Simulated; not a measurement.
# Ni3O2: optical response

This session takes Ni3O2 and sets out to compute the optical spectrum, estimate band transport and compute the clamped-ion elastic constants.

Method: DFT PBEsol, scalar-relativistic, plane waves, PAW.

3 further runs of the same task are left out: 3 set aside as unsound or not needed.

## Step 1: The structure to begin with

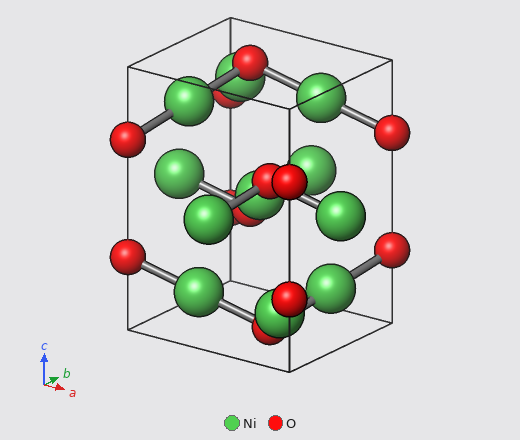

The starting structure, seen slightly off an axis (nickel green, oxygen red). Atoms on the faces are drawn again on the opposite ones. The cell drawn here is the conventional one.

As a file:

```
CELL_PARAMETERS angstrom
2.85485 1.64825 1.91960
-2.85485 1.64825 1.91960
0.00000 -3.29650 1.91960
ATOMIC_POSITIONS crystal
Ni 0.50000 0.00000 0.00000
Ni 0.00000 0.50000 0.00000
Ni 0.00000 0.00000 0.50000
O 0.27720 0.27720 0.27720
O 0.72280 0.72280 0.72280
```

This is a trial structure built by rule; it need not be a known or stable form of this composition.

It is the result of an earlier relaxation at this level (volume 10.84 Å³/atom; gap on the mesh: none (metal)).

The cell was built by a swap of S by O in Ni3S2; it need not be the stable form of this composition.

## Step 2: Dielectric function

Contents of input.yaml:

```yaml
crystal:
  lattice:
    - [2.8548497698, 1.648248283, 1.919600678]
    - [-2.8548497698, 1.648248283, 1.919600678]
    - [0.0, -3.2964965662, 1.9196006779]
  atoms:
    - { symbol: Ni, position: [0.5, -1.4191e-06, 1.0000014191] }
    - { symbol: Ni, position: [1.0000014191, 0.5, -1.4191e-06] }
    - { symbol: Ni, position: [-1.4191e-06, 1.0000014191, 0.5] }
    - { symbol: O, position: [0.2771997102, 0.2771997102, 0.2771997102] }
    - { symbol: O, position: [0.7228002898, 0.7228002898, 0.7228002898] }
basis:
  ecutwfc: 420
kpoints:
  mp_grid: { grid: [12, 12, 12] }
hamiltonian:
  xc: pbesol
scf:
  occupations: { method: fermi_dirac, width: 0.15 }
  n_extra_bands: 20
output:
  eigenvalues: true
  optics: { e_range: [0, 14], sigma: 0.1, nscf_kmesh: { grid: [18, 18, 18] } }
checkpoint:
  read: start.run
  write: ck
  compress: false
  write_wavefunctions: false
  write_every: 100000
```

Started as:

```sh
> dft run input.yaml --threads 2 --pin off --max-ram 6144MiB --backend cpu --events-out ev --progress --plain --runs-dir out
```

Output:

```text
Warning: the atoms were moved onto the symmetric positions of the space group found under crystal.symmetry.tolerance 1.0e-5 (fractional; no operation is sought that the atoms, as they stand in a round, miss by more than twice it, and no atom is moved by as much as it), and the run uses the moved positions. Before a round's move an operation carried an atom to 1.62e-5 Å from where it should land, the largest such distance. Atom 0 (counting from 0) moved farthest, by 8.10e-6 Å; the longest move in fractions of the cell, of whichever atom, is 0.20 of the tolerance, in 1 round. To run the atoms as typed, lower crystal.symmetry.tolerance until the operations that they miss are no longer found, or set crystal.symmetry.detect: false (a key that needs symmetry detection or time reversal refuses this as the deck is read). The positions used, in the order of the run's atom list: position: [0.5, -4.4735621592762245e-17, 1.0]; position: [1.0, 0.5, -4.4735621592762245e-17]; position: [-4.4735621592762245e-17, 1.0, 0.5]; position: [0.2771997102, 0.2771997102, 0.2771997102]; position: [0.7228002898, 0.7228002898, 0.7228002898]; The lattice was moved too: crystal.lattice keeps the space group found at crystal.symmetry.tolerance 1.0e-5 only nearly: the operation that it misses by the most changes a squared length by the fraction 3.51e-11. The run uses the lattice that is a stretch of the typed one, with no rotation, onto the one that keeps every operation to a double's rounding (on a very oblique basis the stretch itself rounds by more); the deck's lattice vector that moved farthest moved by 3.47e-11 Å. To run the lattice as typed, set crystal.symmetry.detect: false, as for the atoms. crystal.lattice made exact, in Å and degrees: [[2.854849769779818, 1.6482482830255751, 1.9196006780119546], [-2.854849769779818, 1.6482482830255751, 1.9196006780119546], [0.0, -3.296496566209382, 1.9196006778760906]]. Pasted over the deck's crystal.lattice, beside positions in fractional coordinates, it runs the same cell (given as lengths and angles, that cell in the form's own orientation, a rigid turn of the misfit's size from the one run here, for which a checkpoint.post_process_only pass over this run's state can be refused: where this run relaxes nothing, give such a pass this deck's own crystal.lattice, as typed; behind a relaxation, as crystal.lattice, the state's own cell, identity.cell in its checkpoint.json), and a matrix so pasted ends this notice, except on a very skew basis of the lattice, where the rounding of the pasted numbers themselves can read as a misfit: the cell is then moved again, and that move is told again. The lattice as run is in this notice's lattice.as_run_ang field (Run.prep()["deck_notices"] in Python, the deck_notice line of an events file, deck_notices of dft run --dry-run=json, or deck_notices in record.json in the deck's checkpoint.write directory).
Warning: checkpoint.read: the run can stay near the saved state's solution: 3 site(s) moved relative to the saved geometry (max |Δs| = 1.419e-6 fractional); the SCF starts from the saved state under `checkpoint.density_extrapolation: transplant`, in force with no word given. A run without `checkpoint.read` takes nothing of the state. A lower free energy from it at the same positions (and U, V and field ramp, if any) shows a solution that this start missed, and an equal or higher one rules none out (checkpoint.read, Limitations, in the input reference)
Warning: checkpoint.read: basis.xc_grid differs: saved 2, current 1 (points along each axis for each point of the dense box; where the key is left out runs that use forces, runs that use the stress, dielectric runs by a finite field, finite-displacement phonons, runs of phonons.displacement_patterns under a GGA or a meta-GGA, phonons by method: dfpt, dielectric runs by the response, runs on support functions, runs on PAW files under a meta-GGA or a hybrid on one, runs at kind: all_electron or under a hybrid on a GGA, runs under a text's formulas of a gradient, and runs on PAW files that evaluate rPW86 or Becke's exchange or LYP's correlation can take a finer level, which can go by the root key accuracy; a number is taken as typed: the saved number, typed, holds this deck to the state's level, where the deck is accepted there); the SCF iterates at this deck's level from the saved density; a trajectory continued from that state goes on on another energy surface; basis.xc_grid: 2, typed and accepted, keeps it on the saved one
Warning: RAYON_NUM_THREADS=2 ignored (pool sized by the plan → 2); use --threads N
scf.n_extra_bands = 20 over 33 filled bands (N_el = 66.0): the run solves 53 bands
Engine: dft, aarch64-unknown-linux-gnu
Pseudopotentials: kind: paw
Pseudopotential: Ni, paw, valence charge 18, recommended cutoff 420 eV (normal), Ni.paw
Pseudopotential: O, paw, valence charge 6, recommended cutoff 420 eV (normal), O.paw
Functional definition: PBEsol
  exchange = pbesol_x
  correlation = pbesol_c
Crystal: 5 atoms, lattice volume = 54.196 Å³
Basis set: ecut = 420 eV, 1081 PW (Γ)
Bands: 53, of which v1, the nominal top of the filled ones, is band 33 counted from 1 (32 counted from 0)
Symmetry: 12 space group operations
Space group: R-3m (ITA 166), of the structure as read, at distance tolerance 3.8e-5 Å
k-points: 189 of 1728
Non-local potential: Ni, projectors of the file, l = 0: 3, l = 1: 2, l = 2: 3, l = 3: 1
Non-local potential: O, projectors of the file, l = 0: 2, l = 1: 2, l = 2: 1
PAW form: soft (Blöchl's): semilocal exchange-correlation on the pseudo side does not see the compensation charge
PAW frozen core: Ni, regenerated for the run's functional, and the local potential with it (the file was generated under x = pbe(κ = 0.804, μ = 0.2195149727645171), c = pbe(β = 0.06672455060314922))
PAW frozen core: O, regenerated for the run's functional, and the local potential with it (the file was generated under x = pbe(κ = 0.804, μ = 0.2195149727645171), c = pbe(β = 0.06672455060314922))
PAW one-centre angular grid: Ni, 590 points (default); XC on 64 Gauss nodes
PAW one-centre angular grid: O, 110 points (default); XC on 64 Gauss nodes
Initial density: read from a saved state, or passed on in memory by an earlier SCF of this step, an earlier step, the calling program or the single point that the run made first, carried with its atoms to this geometry
Initial wavefunctions: pseudopotential atomic-orbital guess
Functional: x = pbesol(κ = 0.804, μ = 0.12345679012345678), c = pbesol(β = 0.046)
iter 1 solved again at ethr=6.18e-8 eV; its pass at ethr=3.10e-3 eV (dr2=4.08e-5 eV) is discarded
SCF iter   1: F=—  HF=-18533.901777 eV  |F-HF|=—  |Δ(HF+E_count)|=         —  Δρ=4.36e-7  dr2=4.93e-11  ethr=6.18e-8  ⟨swp⟩=4.1  Hψ=67369  notcnv=0
eigensolver tolerance schedule: the retry pair's looser diagonalisation over-reported the residual by 827117.31 of it (diagonalisation noise at an unbounded share of the residual, at the tolerance the schedule requests for it); recorded, not acted on — ethr = c·dr2/N_el stays at c = 1.0e-1
preconditioner: auto → LDOS  [metal: Δε(μ)=0.002 eV  Ē_g=17.731 eV  σ=0.150 eV  W_gap=0.00  n_scr=24 (ndim 8)  ℏωp=32.7 eV  f_vac=0.020  D(μ)=4.51/eV (n_scr^D=50)  β→1.0]
SCF iter   2: F=—  HF=-18533.901777 eV  |F-HF|=—  |Δ(HF+E_count)|=   5.04e-7  Δρ=6.87e-7  dr2=1.24e-10  ethr=1.00e-12  ⟨swp⟩=3.1  Hψ=22472  notcnv=0
SCF iter   3: F=—  HF=-18533.901777 eV  |F-HF|=—  |Δ(HF+E_count)|=  2.55e-11  Δρ=2.26e-7  dr2=1.29e-11  ethr=1.00e-12  ⟨swp⟩=1.0  Hψ=9806  notcnv=0
SCF iter   4: F=-18533.901777 eV  HF=-18533.901777 eV  |F-HF|=1.09e-11  |Δ(HF+E_count)|=  7.28e-12  Δρ=1.73e-7  dr2=8.05e-12  ethr=1.00e-12  ⟨swp⟩=5.1  Hψ=25784  notcnv=0
SCF 1 converged in 4 iterations: F = -18533.901777 eV  dr2 = 8.05e-12
NSCF: frozen V_eff on 580 k-points
Optics k sum: 0 of 580 k-points
[...]
SCF converged after 4 iterations
Free energy (F): -18533.901777 eV
Harris-Foulkes:  -18533.901777 eV  (|F-HF|=1.09e-11)
Internal energy: -18533.555686 eV  (E = F + TS)
E sigma→0 (E₀):  -18533.728732 eV
Entropy (-TS):   -0.346091 eV (-69.218 meV/atom)
Fermi energy:    12.206890 eV
--- Per-component energies (eV) ---
  E_band       = -1139.004328
  E_kinetic    = 1193.537393
  E_local      = -13025.085291  (includes V_loc(G=0)·N_el)
  E_nonlocal   = 2014.792700
  E_hartree    = 5416.843807
  E_xc         = -394.779901
  E_vxc        = -509.276115  (∫ρ·V_xc dr)
  E_paw        = -5092.400258  (= ΣΔE_a)
  E_vpaw       = -1646.667183  (= ΣTr[D̂ρ^β])
  E_aug_tail   = 0.006345  (compensation charges beyond the density's cutoff)
  E_ewald      = -8647.132923
  E_core_change = 0.662442  (= ΣΔE_core)
  E_smearing   = -0.346091  (= −TS)
  E_closure    = 0.000000  (closes the sum)
  Σ components = -18533.901777   (vs F -18533.901777, Δ=0.00e0)
--- Band table (eV; the first three rows and the last of 189) ---
  k-point 0: bands = ["-90.6693", "-90.6530", "-90.6530", "-51.7927", "-51.7603", "-51.7603", "-51.0814", "-51.0814", "-50.9845", "-50.8448", "-50.8059", "-50.8059", "-7.9397", "-6.5077", "4.9822", "4.9822", "5.4429", "7.3814", "7.8450", "7.8450", "9.4528", "9.4528", "9.5631", "9.7955", "9.7955", "11.0193", "11.0818", "11.0818", "11.3512", "11.6072", "11.6072", "11.9371", "12.3196", "13.7845", "13.7845", "14.9337", "15.1598", "15.1598", "22.8963", "24.1115", "24.1115", "25.2566", "26.6503", "27.4023", "27.4023", "28.0049", "28.0049", "31.0802", "32.1413", "32.1413", "32.9010", "32.9010", "35.1020"]
  k-point 1: bands = ["-90.6691", "-90.6532", "-90.6530", "-51.7922", "-51.7608", "-51.7602", "-51.0811", "-51.0798", "-50.9859", "-50.8443", "-50.8067", "-50.8062", "-7.9156", "-6.5321", "5.0069", "5.0075", "5.4867", "7.3366", "7.7630", "7.7854", "9.2946", "9.4773", "9.6786", "9.8506", "9.8782", "11.0278", "11.0717", "11.1234", "11.3461", "11.5853", "11.5891", "11.9420", "12.2583", "13.4015", "13.7635", "14.9480", "15.3153", "15.6009", "22.6336", "23.9740", "24.0788", "25.0863", "27.0490", "27.2048", "27.2431", "28.0420", "28.2859", "31.2496", "31.6494", "31.9639", "33.2139", "33.6523", "34.9762"]
  k-point 2: bands = ["-90.6684", "-90.6539", "-90.6530", "-51.7909", "-51.7622", "-51.7603", "-51.0804", "-51.0751", "-50.9899", "-50.8429", "-50.8089", "-50.8070", "-7.8451", "-6.6038", "5.0796", "5.0798", "5.6154", "7.1663", "7.5594", "7.6806", "9.0641", "9.5430", "9.7987", "9.9945", "10.0832", "11.0373", "11.0393", "11.2196", "11.3335", "11.5223", "11.5453", "11.9462", "12.1133", "12.7685", "13.7121", "15.1031", "15.7237", "16.2756", "22.0533", "23.7370", "23.9425", "24.8327", "26.5332", "26.8347", "27.7223", "28.3569", "29.1433", "31.1647", "31.3327", "32.1100", "33.7269", "34.2883", "34.6854"]
  k-point 188: bands = ["-90.6619", "-90.6619", "-90.6514", "-51.8009", "-51.7571", "-51.7571", "-51.1121", "-51.0189", "-51.0189", "-50.8342", "-50.8342", "-50.7868", "-7.5133", "-6.7137", "5.1384", "5.1384", "6.0558", "6.5531", "6.5531", "7.8235", "8.7612", "8.7612", "10.0609", "10.3162", "10.3162", "10.6006", "11.1215", "11.1215", "11.2172", "11.6290", "11.6360", "11.6360", "12.9886", "12.9886", "13.1899", "16.6428", "17.0581", "17.0581", "19.1452", "19.1452", "22.7936", "23.4944", "27.1990", "31.2147", "31.8718", "31.8718", "32.5887", "32.5887", "33.1442", "33.1442", "34.0460", "34.8958", "34.8958"]
```

It took 5.7 min on 2 threads of Arm Neoverse V2, shared host; peak memory 4.5 GiB.

The spectrum is a sum over interband transitions of independent particles, without local fields or excitons. The Drude term is undamped. The solved bands cover transitions up to 12.0 eV in what follows. From optics.tsv, light polarised along x:

| E (eV) | n | κ | reflectivity | α (10⁵ cm⁻¹) |
| --- | --- | --- | --- | --- |
| 0.6 | 4.49 | 7.04 | 0.77 | 4.28 |
| 1.2 | 3.67 | 4.42 | 0.64 | 5.38 |
| 1.8 | 2.77 | 4.40 | 0.67 | 8.03 |
| 2.4 | 1.20 | 3.36 | 0.70 | 8.17 |
| 3.0 | 0.54 | 1.97 | 0.65 | 5.99 |
| 3.6 | 1.37 | 0.93 | 0.16 | 3.41 |
| 4.2 | 1.80 | 1.18 | 0.22 | 5.04 |
| 4.8 | 2.13 | 1.25 | 0.25 | 6.07 |
| 5.4 | 1.67 | 1.91 | 0.38 | 10.44 |
| 6.0 | 1.21 | 1.50 | 0.32 | 9.14 |
| 6.6 | 1.04 | 1.37 | 0.31 | 9.18 |
| 7.2 | 1.35 | 1.05 | 0.19 | 7.69 |
| 7.8 | 1.28 | 1.13 | 0.21 | 8.95 |
| 8.4 | 1.27 | 1.04 | 0.19 | 8.87 |
| 9.0 | 1.32 | 0.89 | 0.15 | 8.14 |
| 9.6 | 1.59 | 1.11 | 0.20 | 10.76 |
| 10.2 | 1.13 | 1.36 | 0.29 | 14.09 |
| 10.8 | 1.11 | 1.05 | 0.20 | 11.54 |
| 11.4 | 0.99 | 1.08 | 0.23 | 12.50 |
| 12.0 | 1.02 | 0.92 | 0.17 | 11.25 |

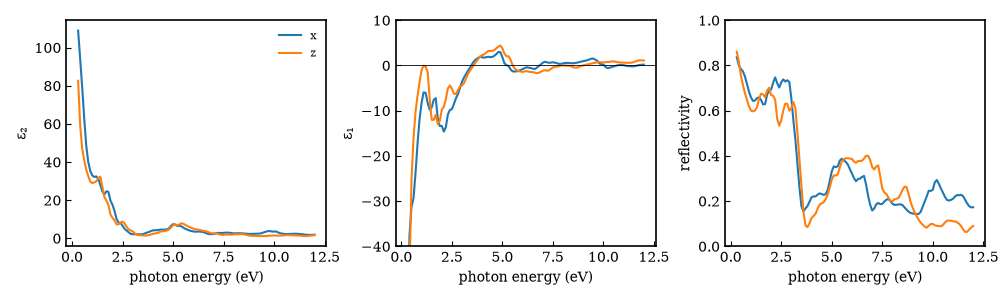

Imaginary and real parts of the dielectric function and the reflectivity at normal incidence, by polarisation; ε₁ is cut off at −40.

## Step 3: States by energy, for transport

Changes to input.yaml since step 2:

```diff
@@ -19,6 +19,5 @@
   occupations: { method: fermi_dirac, width: 0.15 }
-  n_extra_bands: 20
 output:
   eigenvalues: true
-  optics: { e_range: [0, 14], sigma: 0.1, nscf_kmesh: { grid: [18, 18, 18] } }
+  states_by_energy: {}
 checkpoint:
```

Started as:

```sh
> dft run input.yaml --threads 2 --pin off --max-ram 6144MiB --backend cpu --events-out ev --progress --plain --runs-dir out
```

Output, shortened:

```text
Warning: the atoms were moved onto the symmetric positions of the space group found under crystal.symmetry.tolerance 1.0e-5 (fractional; no operation is sought that the atoms, as they stand in a round, miss by more than twice it, and no atom is moved by as much as it), and the run uses [...]
Warning: checkpoint.read: the run can stay near the saved state's solution: 3 site(s) moved relative to the saved geometry (max |Δs| = 1.419e-6 fractional); the SCF starts from the saved state under `checkpoint.density_extrapolation: transplant`, in force with no word given. A run without [...]
Warning: checkpoint.read: basis.xc_grid differs: saved 2, current 1 (points along each axis for each point of the dense box; where the key is left out runs that use forces, runs that use the stress, dielectric runs by a finite field, finite-displacement phonons, runs of [...]
Warning: RAYON_NUM_THREADS=2 ignored (pool sized by the plan → 2); use --threads N
band count auto-derived: 41 (N_el = 66.0; filled up to band 33; 40 by the electrons, moments and atoms)
[...]
[... 4 set-up lines as earlier in the session ...]
[...]
Crystal: 5 atoms, lattice volume = 54.196 Å³
Basis set: ecut = 420 eV, 1081 PW (Γ)
Bands: 41, of which v1, the nominal top of the filled ones, is band 33 counted from 1 (32 counted from 0)
[... 2 set-up lines as earlier in the session ...]
k-points: 189 of 1728
[...]
SCF iter   1: F=—  HF=-18533.901777 eV  |F-HF|=—  |Δ(HF+E_count)|=         —  Δρ=1.27e-6  dr2=5.13e-10  ethr=9.58e-8  ⟨swp⟩=3.0  Hψ=47793  notcnv=0
[...]
SCF iter   2: F=-18533.901777 eV  HF=-18533.901777 eV  |F-HF|=7.24e-10  |Δ(HF+E_count)|=   2.16e-8  Δρ=1.67e-6  dr2=7.40e-10  ethr=1.00e-12  ⟨swp⟩=6.3  Hψ=32244  notcnv=0
[...]
NSCF: frozen V_eff on 8 k-points
SCF converged after 2 iterations
Free energy (F): -18533.901777 eV
[...]
E sigma→0 (E₀):  -18533.728731 eV
Entropy (-TS):   -0.346092 eV (-69.218 meV/atom)
Fermi energy:    12.206893 eV
[...]
--- Band table (eV; the first three rows and the last of 189) ---
[...]
```

It took 6.4 min on 2 threads of Arm Neoverse V2, shared host; peak memory 1 GiB.

The run writes states_by_energy.tsv. A short post-processing fills those states by a Fermi function and sums the velocity products: constant relaxation time τ, rigid bands.

| T (K) | S xx, yy, zz (μV/K) | σ/τ xx, yy, zz (10²⁰/(Ω·m·s)) | plasma energy (eV) |
| --- | --- | --- | --- |
| 300 | -28.1, -28.1, -22.2 | 1.8, 1.8, 1.4 | 2.94, 2.94, 2.60 |
| 600 | -24.3, -24.3, -21.3 | 1.8, 1.8, 1.5 | 2.99, 2.99, 2.74 |
| 900 | -18.1, -18.1, -21.9 | 1.9, 1.9, 1.7 | 3.08, 3.08, 2.87 |

## Step 4: The clamped-ion tensor

Changes to input.yaml since step 3:

```diff
@@ -20,9 +20,8 @@
 output:
+  forces: true
+  stress: true
   eigenvalues: true
-  states_by_energy: {}
-checkpoint:
-  read: start.run
-  write: ck
-  compress: false
-  write_wavefunctions: false
-  write_every: 100000
+elastic:
+  mode: clamped_ion
+  amplitude: 0.005
+  stencil: two_point
```

Started as:

```sh
> dft run input.yaml --threads 2 --pin off --max-ram 6144MiB --backend cpu --events-out ev --progress --plain --runs-dir out
```

Output, shortened:

```text
Warning: the atoms were moved onto the symmetric positions of the space group found under crystal.symmetry.tolerance 1.0e-5 (fractional; no operation is sought that the atoms, as they stand in a round, miss by more than twice it, and no atom is moved by as much as it), and the run uses [...]
Warning: RAYON_NUM_THREADS=2 ignored (pool sized by the plan → 2); use --threads N
band count auto-derived: 42 (N_el = 66.0; filled up to band 33; 40 by the electrons, moments and atoms)
[...]
[... 4 set-up lines as earlier in the session ...]
[...]
Crystal: 5 atoms, lattice volume = 54.196 Å³
Basis set: ecut = 420 eV, 1081 PW (Γ), exchange–correlation on 54×54×54 points (8 copies of the dense FFT grid, shifted against one another)
Bands: 42, of which v1, the nominal top of the filled ones, is band 33 counted from 1 (32 counted from 0)
[... 1 set-up line as earlier in the session ...]
[...]
  moduli (Voigt/Reuss/Hill, GPa): K = 183.29/135.00/159.14   G = 83.15/35.16/59.16   E = 157.90   ν = 0.335
  mechanically stable: yes (min eigenvalue of sym C = 18.85 GPa)
  strain η (Voigt 11):  stress-route row diagonal C_11 = 359.19 GPa, energy-path curvature d²(F+E_count+ΔE)/dδ²/Ω₀ = 359.24 GPa
         δ    σ_11 (GPa)             F (eV)   n_scf  n_hpsi   n_pw
    -5.000e-3      -1.8277      -18533.9002210      13  434332   1077
     5.000e-3       1.7642      -18533.9002579      10  357329   1086
  strain η (Voigt 33):  stress-route row diagonal C_33 = 138.23 GPa, energy-path curvature d²(F+E_count+ΔE)/dδ²/Ω₀ = 138.44 GPa
         δ    σ_33 (GPa)             F (eV)   n_scf  n_hpsi   n_pw
    -5.000e-3      -0.6971      -18533.9011682      11  160839   1081
     5.000e-3       0.6853      -18533.9011904       8  127235   1093
  strain η (Voigt 23):  stress-route row diagonal C_44 = 83.20 GPa, energy-path curvature d²(F+E_count+ΔE)/dδ²/Ω₀ = 83.32 GPa
         δ    σ_23 (GPa)             F (eV)   n_scf  n_hpsi   n_pw
    -5.000e-3      -0.4179      -18533.9014109      13  392192   1081
     5.000e-3       0.4140      -18533.9014155       8  334053   1081
```

Wall time 2.9 min (2 threads of Arm Neoverse V2, shared host); peak memory 1.1 GiB.

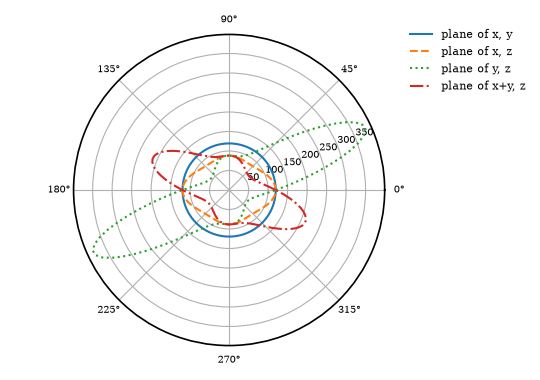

Young's modulus (GPa, as the radius) by direction in planes through the Cartesian axes; the angle runs from the first direction named to the second, and planes that repeat another are left out.

## Step 5: Outcome

```
                                     quantity                 value
          highest peak of ε₂ (x) above 0.3 eV        32.5 at 1.2 eV
                   reflectivity at 2.2 eV (x)                  0.75
plasma energy from the transport run at 300 K         2.94, 2.60 eV
             states at the chemical potential  3.80 per eV per cell
                  C11, C12, C44 (clamped-ion)      359, 167, 83 GPa
                  C33, C13, C66 (clamped-ion)      138, 115, 96 GPa
                 B, G, E (Hill) (clamped-ion)      159, 59, 158 GPa
                  Poisson ratio (clamped-ion)                  0.33
```

**Reading.** ε₁ along x is negative up to 3.5 eV, where the metal reflects strongly; free carriers and interband transitions both shape it. The conductivity over τ varies by a factor of 1.3 between the axes. κe/(σT) is 2.60×10⁻⁸ W·Ω/K², against 2.44 for the Wiedemann–Franz law. Clamped-ion constants carry the atoms along with the strain; in a stable structure internal relaxation can only soften them. A semilocal functional can close a small gap, so the metal found here is not certain. The final runs have no spin polarisation, so a magnetic state may lie lower. For a metal these values are sensitive to the k mesh.
